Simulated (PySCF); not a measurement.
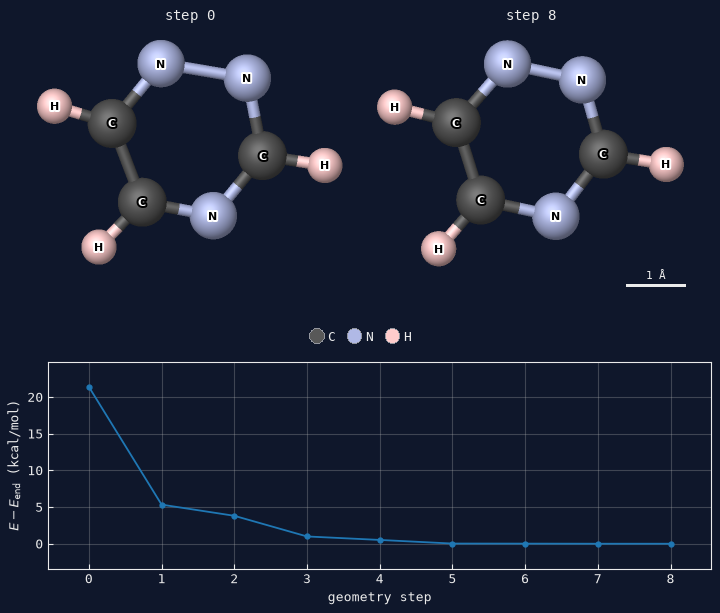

First and last geometry of a relaxation of C₃H₃N₃, with the history of the run. A ball-and-stick model, seen at a tilt.

The start comes from MMFF94s. Its atoms were then displaced at random by about 0.03 Å.

All numbers below come from PySCF, PBE0-D3(BJ)/def2-SVP geometry optimisation, gas phase. 

Q: What do the curves and the structures tell?

A: It converged. Over 8 geometry steps the energy falls by 21.4 kcal/mol. The largest move after the best rigid fit is that of an N atom, 0.11 Å. Largest moves by element: N 0.11 Å, C 0.06 Å, H 0.05 Å. Among the contacts that change: N–N 1.503 → 1.317 Å, C–N 1.247 → 1.322 Å, C–H 1.034 → 1.094 Å, C–C 1.454 → 1.398 Å. Bond angles that change, for instance: N–N–C 111.5° → 118.5°, C–C–H 114.9° → 121.5°, C–C–H 128.3° → 122.2°.

| step | E − E(0), kcal/mol |
| --- | --- |
| 0 | 0.00 |
| 1 | -16.06 |
| 2 | -17.58 |
| 3 | -20.40 |
| 4 | -20.87 |
| 5 | -21.37 |
| 6 | -21.38 |
| 7 | -21.39 |
| 8 | -21.39 |

Run time: the PBE0-D3(BJ)/def2-SVP geometry optimisation behind this (9 atoms in its input) took 28 s of wall time on one thread of Arm Neoverse V1, with a peak memory of 0.39 GiB. The host was shared with other jobs, which can slow a run.
